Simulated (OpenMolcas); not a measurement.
# A workflow on CH4Si (SMILES C=[SiH2])

Wanted: a single-point energy (UHF/STO-3G), then the energy (CASSCF(4,4)/STO-3G), then a single-point energy (CASPT2(4,4)/STO-3G), then a single-point energy (SC-NEVPT2(4,4)/STO-3G), then a single-point energy (MRCI(4,4)/STO-3G) of CH4Si. 

Program for the calculation: OpenMolcas 26.06.

3 further runs of the same task are left out: 1 that didn't finish, 2 set aside as unsound or not needed.

## Step 1: The structure to begin with

CH4Si has 6 atoms, charge 0, and is taken as a singlet. SMILES: `C=[SiH2]`. The Si2–H6 distance was set to 2.916 Å, away from the relaxed value. At this shape a bond of the SMILES string is far longer than usual.

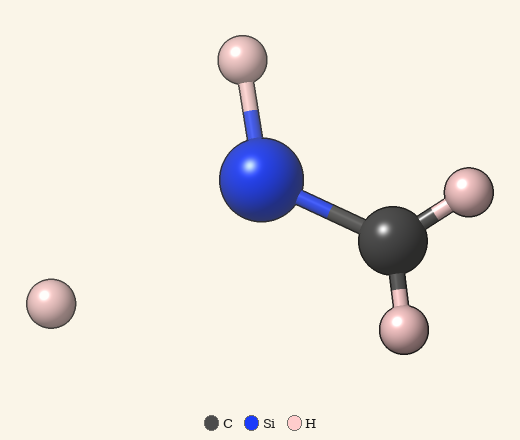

Viewed from a chosen angle; carbon dark grey, silicon blue, hydrogen pink.

## Step 2: A single-point energy at UHF/STO-3G (run 1)

step1.input

```
&gateway
 baslib=$CurrDir
 coord
 6
 angstrom
 C       -1.673322      -1.179622       0.658491
 Si      -0.323362      -0.180702       1.141851
 H       -2.343142      -1.629072       1.371721
 H       -1.897552      -1.390622      -0.373149
 H        0.018348       0.133508       2.524341
 H        1.545870       1.084200      -0.705300
 basis=STO-3G
 group=NoSym

&seward

&scf
 uhf
 scramble=0.25
 prorbitals=1 1
```

The basis set STO-3G is read from a file made from the Basis Set Exchange's data (not shown).

On the command line:

```bash
$ export MOLCAS_MEM=1860
$ pymolcas step1.input > step1.log
```

Standard output:

```text
--- Start Module: gateway ---
[...]
--- Stop Module: gateway /rc=_RC_ALL_IS_WELL_ ---
--- Start Module: seward ---
[...]
      Basis functions           18
--- Stop Module: seward /rc=_RC_ALL_IS_WELL_ ---
--- Start Module: scf ---
[...]
       Convergence after  30 Iterations
[...]
::    Total SCF energy                               -325.0885683131
[...]
      Total spin, S                                     0.8724005483
[...]
      Total electronic charge=   24.000000
      Total            charge=   -0.000000
[...]
      Dipole Moment (debye):
      Origin of the operator (angstrom)=   -0.7231   -0.4778    0.9700
                   X=  6.6144E-01               Y=  4.6205E-01               Z= -3.2649E-01           Total=  8.7040E-01
      Quadrupole Moment (debye*angstrom):
[...]
--- Stop Module: scf /rc=_RC_ALL_IS_WELL_ ---
[...]
```

Run time: 2 s. Hardware: 1 thread of Arm Neoverse V1, shared host; peak memory 0.37 GiB.

## Step 3: A single-point energy at CASSCF(4,4)/STO-3G (run 2)

step2.input

```
>>> EXPORT MOLCAS_PRINT=2

&GATEWAY
  BasLib=$CurrDir
  Coord
  6
  angstrom
  C       -1.673322      -1.179622       0.658491
  Si      -0.323362      -0.180702       1.141851
  H       -2.343142      -1.629072       1.371721
  H       -1.897552      -1.390622      -0.373149
  H        0.018348       0.133508       2.524341
  H        1.545870       1.084200      -0.705300
  Basis=STO-3G
  Group=NoSym

&SEWARD

&RASSCF
  FileOrb=$CurrDir/step1.UnaOrb
  Spin=1
  Nactel=4 0 0
  Inactive=10
  Ras2=4
  OrbListing=Nothing
  OrbAppear=Compact
```

The basis set STO-3G is read from a file made from the Basis Set Exchange's data (not shown).

On the command line:

```bash
$ export MOLCAS_MEM=1860
$ pymolcas step2.input > step2.log
```

Standard output:

```text
--- Start Module: gateway ---
[...]
--- Stop Module: gateway /rc=_RC_ALL_IS_WELL_ ---
--- Start Module: seward ---
[...]
      Basis functions           18
--- Stop Module: seward /rc=_RC_ALL_IS_WELL_ ---
--- Start Module: rasscf ---
[...]
      Number of active orbitals                  4
[...]
      Spin quantum number                      0.0
[...]
      Active orbitals                            4
[...]
      Number of CSFs                            20
[...]
      Number of root(s) required                 1
[...]
      Convergence after  7 iterations
[...]
      printout of CI-coefficients larger than  0.05 for root  1
      energy=    -325.114690
      conf/sym  1111     Coeff  Weight
             1  2200  -0.77386 0.59886
             6  2020   0.51918 0.26954
            10  udud   0.16435 0.02701
            14  0202   0.25848 0.06681
            15  uudd  -0.08461 0.00716
            20  0022  -0.17494 0.03061
      Natural orbitals and occupation numbers for root  1
      sym 1:   1.770978   1.365523   0.634489   0.229011
      ************************************************************************************************************************
      *                                                    Final results                                                     *
[...]
::    RASSCF root number  1 Total energy:   -325.11468955
[...]
      Total electronic charge=   24.000000
      Total            charge=   -0.000000
[...]
      Dipole Moment (debye):
      Origin of the operator (angstrom)=   -0.7231   -0.4778    0.9700
                   X=  6.6698E-01               Y=  4.7269E-01               Z= -1.9015E-01           Total=  8.3932E-01
      Quadrupole Moment (debye*angstrom):
[...]
--- Stop Module: rasscf /rc=_RC_ALL_IS_WELL_ ---
[...]
```

It took 1.6 s on 1 thread of Arm Neoverse V1, shared host; peak memory 0.37 GiB.

## Step 4: A single-point energy at CASPT2(4,4)/STO-3G (run 3)

step3.inp

```
* CH4Si CASPT2
>>> EXPORT MOLCAS_PRINT=2

&GATEWAY
  BasLib = $CurrDir
  Coord
  6
  angstrom
  C       -1.673322      -1.179622       0.658491
  Si      -0.323362      -0.180702       1.141851
  H       -2.343142      -1.629072       1.371721
  H       -1.897552      -1.390622      -0.373149
  H        0.018348       0.133508       2.524341
  H        1.545870       1.084200      -0.705300
  Basis = STO-3G
  Group = NoSym

&SEWARD

&RASSCF
  FileOrb = $CurrDir/step2.RasOrb
  Spin = 1
  Nactel = 4 0 0
  Inactive = 10
  Ras2 = 4
  OrbListing = Nothing
  OrbAppear = Compact

&CASPT2
  Imaginary = 0.1
  Frozen = 6
```

The basis set STO-3G is read from a file made from the Basis Set Exchange's data (not shown).

On the command line:

```bash
$ export MOLCAS_MEM=1860
$ pymolcas step3.inp > step3.log
```

Standard output:

```text
--- Start Module: gateway ---
[...]
--- Stop Module: gateway /rc=_RC_ALL_IS_WELL_ ---
[...]
      Basis functions           18
[...]
--- Start Module: rasscf ---
[...]
      Number of active orbitals                  4
[...]
      Spin quantum number                      0.0
[...]
      Active orbitals                            4
[...]
      Number of CSFs                            20
[...]
      Number of root(s) required                 1
[...]
      Convergence after  4 iterations
[...]
      printout of CI-coefficients larger than  0.05 for root  1
      energy=    -325.114690
      conf/sym  1111     Coeff  Weight
             1  2200  -0.77386 0.59885
             6  2020   0.51918 0.26955
            10  udud   0.16435 0.02701
            14  0202   0.25847 0.06681
            15  uudd  -0.08461 0.00716
            20  0022  -0.17494 0.03060
      Natural orbitals and occupation numbers for root  1
      sym 1:   1.770982   1.365515   0.634497   0.229006
      ************************************************************************************************************************
      *                                                    Final results                                                     *
[...]
::    RASSCF root number  1 Total energy:   -325.11468956
[...]
      Total electronic charge=   24.000000
      Total            charge=   -0.000000
[...]
      Dipole Moment (debye):
      Origin of the operator (angstrom)=   -0.7231   -0.4778    0.9700
                   X=  6.6701E-01               Y=  4.7271E-01               Z= -1.9022E-01           Total=  8.3937E-01
      Quadrupole Moment (debye*angstrom):
[...]
--- Stop Module: rasscf /rc=_RC_ALL_IS_WELL_ ---
--- Start Module: caspt2 ---
[...]
 ###    WARNING: User changed nr of frozen orbitals.                         ###
 ###############################################################################
[...]
      E2 (Variational):          -0.0711543850
      Total energy:            -325.1858439402
[...]
      Reference weight:           0.96533
[...]
::    CASPT2 Root  1     Total energy:   -325.18584394
[...]
--- Stop Module: caspt2 /rc=_RC_ALL_IS_WELL_ ---
[...]
```

Wall time 1.6 s (1 thread of Arm Neoverse V1, shared host); peak memory 0.37 GiB.

## Step 5: A single-point energy at SC-NEVPT2(4,4)/STO-3G (run 4)

step4.inp

```
* CH4Si NEVPT2
>>> EXPORT MOLCAS_PRINT=2

&GATEWAY
 BASLIB=$CurrDir
 COORD
 6
 angstrom
 C       -1.673322      -1.179622       0.658491
 Si      -0.323362      -0.180702       1.141851
 H       -2.343142      -1.629072       1.371721
 H       -1.897552      -1.390622      -0.373149
 H        0.018348       0.133508       2.524341
 H        1.545870       1.084200      -0.705300
 BASIS=STO-3G
 GROUP=NoSym

&SEWARD

&RASSCF
 FILEORB=$CurrDir/step2.RasOrb
 SPIN=1
 NACTEL=4 0 0
 INACTIVE=10
 RAS2=4
 ORBLISTING=Nothing
 ORBAPPEAR=Compact

&CASPT2
 SC-NEVPT2
 FROZEN=6
```

The basis set STO-3G is read from a file made from the Basis Set Exchange's data (not shown).

On the command line:

```bash
$ export MOLCAS_MEM=1860
$ pymolcas step4.inp > step4.log
```

Standard output:

```text
--- Start Module: gateway ---
[...]
--- Stop Module: gateway /rc=_RC_ALL_IS_WELL_ ---
[...]
      Basis functions           18
[...]
--- Start Module: rasscf ---
[...]
      Number of active orbitals                  4
[...]
      Spin quantum number                      0.0
[...]
      Active orbitals                            4
[...]
      Number of CSFs                            20
[...]
      Number of root(s) required                 1
[...]
      Convergence after  4 iterations
[...]
      printout of CI-coefficients larger than  0.05 for root  1
      energy=    -325.114690
      conf/sym  1111     Coeff  Weight
             1  2200  -0.77386 0.59885
             6  2020   0.51918 0.26955
            10  udud   0.16435 0.02701
            14  0202   0.25847 0.06681
            15  uudd  -0.08461 0.00716
            20  0022  -0.17494 0.03060
      Natural orbitals and occupation numbers for root  1
      sym 1:   1.770982   1.365515   0.634497   0.229006
      ************************************************************************************************************************
      *                                                    Final results                                                     *
[...]
::    RASSCF root number  1 Total energy:   -325.11468956
[...]
      Total electronic charge=   24.000000
      Total            charge=   -0.000000
[...]
      Dipole Moment (debye):
      Origin of the operator (angstrom)=   -0.7231   -0.4778    0.9700
                   X=  6.6701E-01               Y=  4.7271E-01               Z= -1.9022E-01           Total=  8.3937E-01
      Quadrupole Moment (debye*angstrom):
[...]
--- Stop Module: rasscf /rc=_RC_ALL_IS_WELL_ ---
--- Start Module: caspt2 ---
[...]
 ###    WARNING: User changed nr of frozen orbitals.                         ###
 ###############################################################################
[...]
      E2 (Variational):          -0.0708216303
[...]
      E2 (Variational):          -0.0706126771
      Total energy:            -325.1853022322
[...]
      Reference weight:           0.96596
[...]
::    SC-NEVPT2 Root  1     Total energy:   -325.18530223
[...]
--- Stop Module: caspt2 /rc=_RC_ALL_IS_WELL_ ---
[...]
```

It took 1.6 s on 1 thread of Arm Neoverse V1, shared host; peak memory 0.37 GiB.

## Step 6: The energy at MRCI(4,4)/STO-3G (run 5)

step5.inp

```
&GATEWAY
  BasLib=$CurrDir
  Coord
  6
  angstrom
  C       -1.673322      -1.179622       0.658491
  Si      -0.323362      -0.180702       1.141851
  H       -2.343142      -1.629072       1.371721
  H       -1.897552      -1.390622      -0.373149
  H        0.018348       0.133508       2.524341
  H        1.545870       1.084200      -0.705300
  Basis=STO-3G
  Group=NoSym

&SEWARD

&RASSCF
  FileOrb=$CurrDir/step2.RasOrb
  Spin=1
  Nactel=4 0 0
  Inactive=10
  Ras2=4
  OrbListing=Nothing
  OrbAppear=Compact

&MOTRA
  LumOrb
  Frozen=6

&GUGA
  Electrons=12
  Spin=1
  Inactive=4
  Active=4
  CIAll=1

&MRCI
  SDCI
```

The basis set STO-3G is read from a file made from the Basis Set Exchange's data (not shown).

On the command line:

```bash
$ export MOLCAS_MEM=1860
$ pymolcas step5.inp > step5.log
```

Standard output:

```text
--- Start Module: gateway ---
[...]
--- Stop Module: gateway /rc=_RC_ALL_IS_WELL_ ---
[...]
      Basis functions           18
[...]
      Number of active orbitals                  4
[...]
      Spin quantum number                      0.0
[...]
      Active orbitals                            4
[...]
      Number of CSFs                            20
[...]
      Number of root(s) required                 1
[...]
      Convergence after  4 iterations
[...]
      printout of CI-coefficients larger than  0.05 for root  1
      energy=    -325.114690
      conf/sym  1111     Coeff  Weight
             1  2200  -0.77386 0.59885
             6  2020   0.51918 0.26955
            10  udud   0.16435 0.02701
            14  0202   0.25847 0.06681
            15  uudd  -0.08461 0.00716
            20  0022  -0.17494 0.03060
      Natural orbitals and occupation numbers for root  1
      sym 1:   1.770982   1.365515   0.634497   0.229006
      ************************************************************************************************************************
      *                                                    Final results                                                     *
[...]
::    RASSCF root number  1 Total energy:   -325.11468956
[...]
      Dipole Moment (debye):
      Origin of the operator (angstrom)=   -0.7231   -0.4778    0.9700
                   X=  6.6701E-01               Y=  4.7271E-01               Z= -1.9022E-01           Total=  8.3937E-01
      Quadrupole Moment (debye*angstrom):
[...]
      *** WARNING: Default frozen orbitals is overwritten by user input.
      *** Default values:   3
[...]
--- Start Module: guga ---
[...]
--- Stop Module: guga /rc=_RC_ALL_IS_WELL_ ---
--- Start Module: mrci ---
[...]
       (But an ACPF correction will be computed)
       USE THE DEFAULT ACPF G-VALUE GFAC=  0.16666666666666666
[...]
                      CI ENERGY:  -325.20777048
[...]
                ACPF CORRECTION:    -0.00500916
[...]
      Total electronic charge=   24.000000
      Total            charge=    0.000000
[...]
     ACPF CORRECTION:     -0.00500916
[...]
  CI State   1     Total energy:   -325.20777048     QDav:     -0.00607639     QACPF:     -0.00500916
[...]
--- Stop Module: mrci /rc=_RC_ALL_IS_WELL_ ---
[...]
```

It took 2 s on 1 thread of Arm Neoverse V1, shared host; peak memory 0.37 GiB.

## Step 7: Results

```
                                                    quantity          value
                             run 1, UHF/STO-3G: total energy  -325.08857 Eh
                            run 1, UHF/STO-3G: dipole moment         0.87 D
                              run 1, UHF/STO-3G: HOMO energy       -5.55 eV
                              run 1, UHF/STO-3G: LUMO energy        6.30 eV
                            run 1, UHF/STO-3G: HOMO–LUMO gap       11.85 eV
                                     run 1, UHF/STO-3G: ⟨S²⟩          1.633
                     run 2, CASSCF(4,4)/STO-3G: total energy  -325.11469 Eh
   run 2, CASSCF(4,4)/STO-3G: dipole moment (CASSCF density)         0.84 D
                     run 3, CASPT2(4,4)/STO-3G: total energy  -325.18584 Eh
   run 3, CASPT2(4,4)/STO-3G: dipole moment (CASSCF density)         0.84 D
                  run 4, SC-NEVPT2(4,4)/STO-3G: total energy  -325.18530 Eh
run 4, SC-NEVPT2(4,4)/STO-3G: dipole moment (CASSCF density)         0.84 D
                       run 5, MRCI(4,4)/STO-3G: total energy  -325.20777 Eh
     run 5, MRCI(4,4)/STO-3G: dipole moment (CASSCF density)         0.84 D
```

What this shows: ⟨S²⟩ (run 1, UHF/STO-3G) is 1.63 where a pure singlet has 0.00: the reference is spin-contaminated. Mulliken charges (run 1, UHF/STO-3G) run from -0.34 on C1 to +0.42 on Si2. Mulliken charges (run 5, MRCI(4,4)/STO-3G) of the CASSCF density run from -0.34 on C1 to +0.43 on Si2; they depend strongly on the basis.
